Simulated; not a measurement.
**Ligand exchange: C3H6 + C2H11NSi3 → C3H7N + C2H10Si3**

Gas-phase species: C3H6 (cyclopropane) `C1CC1`, singlet; C2H11NSi3 `C=C[Si](N)([SiH3])[SiH3]`, singlet; C3H7N (cyclopropylamine) `NC1CC1`, singlet; C2H10Si3 `C=C[SiH]([SiH3])[SiH3]`, singlet. The partners trade H for NH2: C–H and Si–NH2 bonds give way to C–NH2 and Si–H.

Shapes, held fixed at every level: PBE0-D4/def2-TZVP. Flexible molecules stand in one conformer, not always the lowest. Programs: an electronic-structure code. Electronic energies: no zero-point or thermal term.

```
               level                    kind  ΔE (kJ/mol)  less CCSD(T)/CBS estimate
r2SCAN-D4/def2-TZVPP                meta-GGA       +104.2                       -0.4
 B3LYP-D4/def2-TZVPP           global hybrid       +105.8                       +1.2
  PBE0-D4/def2-TZVPP           global hybrid        +99.8                       -4.8
  wB97X-V/def2-TZVPP  range-separated hybrid       +100.6                       -4.0
      MP2/def2-TZVPP     perturbation theory       +107.6                       +3.0
     CCSD/def2-TZVPP   coupled cluster or CI       +102.0                       -2.6
CCSD(T)/CBS estimate   coupled cluster or CI       +104.6                        0.0
```

The highest level, CCSD(T)/CBS estimate, gives ΔE = +104.6 kJ/mol; the levels span +99.8 to +107.6. The column of differences is taken from that level and isn't an error. No measured value is set beside it here. The CBS estimate extrapolates MP2 from def2-TZVPP and def2-QZVPP and adds CCSD(T) − MP2 in the triple-zeta set, cores frozen.

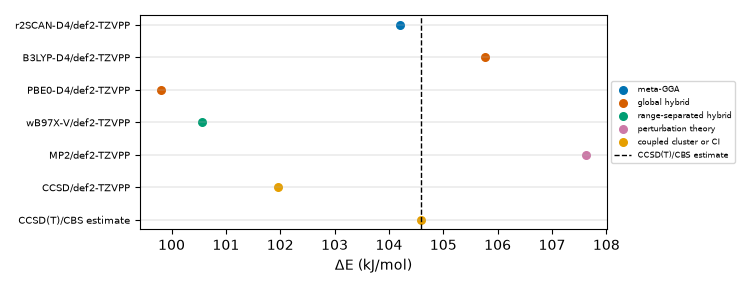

The values of the table, level by level.

Cost: 26 timed runs behind this (inputs of 9 to 17 atoms) took 1.4 to 75 s of wall time each (median 3.7 s), on 2 to 4 threads of AMD EPYC 7R13 or Arm Neoverse V2 (where recorded), plus one NVIDIA H100 GPU for 12 of the runs. Some hosts and some GPUs were shared, so the times are rough. The program was a development build.
